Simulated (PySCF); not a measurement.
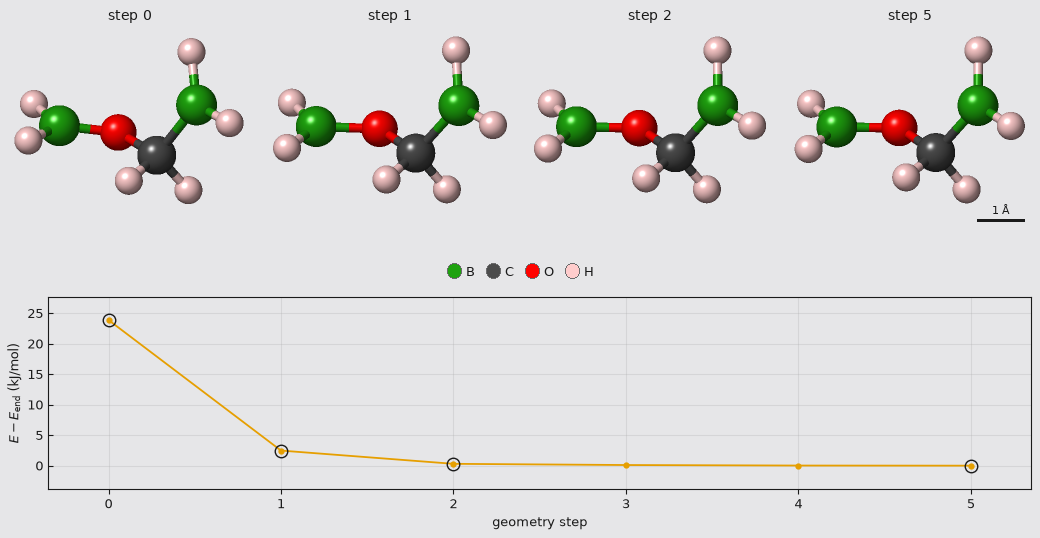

Frames of a relaxation of CH6B2O, marked on the history of the run. A ball-and-stick model, seen at a tilt.

The start comes from GFN2-xTB. Its atoms were then displaced at random by about 0.01 Å.

The calculation used PBE0-D3(BJ)/def2-SVP geometry optimisation, gas phase (PySCF 2.14.0, density-fitted response routines). 

What happens along the run?

An H atom moves most after the best rigid fit: 0.19 Å. By element the largest moves are H 0.19 Å, O 0.10 Å, B 0.07 Å, C 0.06 Å. Among the contacts that change: B–O 1.272 → 1.338 Å, B–H 1.144 → 1.209 Å, B–C 1.595 → 1.555 Å, B–H 1.174 → 1.207 Å. Bond angles that change, for instance: O–B–H 125.0° → 120.1°, H–B–H 118.8° → 122.8°, C–B–H 118.6° → 122.3°. Over 5 geometry steps the energy falls by 23.9 kJ/mol. From step 0 to 1: an H atom moves most (0.17 Å), energy −21.4 kJ/mol. From step 1 to 2: B and H atoms move most (0.03 Å), energy −2.17 kJ/mol. From step 2 to 5: an H atom moves most (0.03 Å), energy −0.30 kJ/mol.

```tsv
step	E − E(0), kJ/mol
0	0.00
1	-21.40
2	-23.58
3	-23.78
4	-23.86
5	-23.88
```

The PBE0-D3(BJ)/def2-SVP geometry optimisation behind this (10 atoms in its input) took 12 s on one thread of Arm Neoverse V1, with a peak memory of 0.35 GiB. The host was shared with other jobs, which can slow a run.
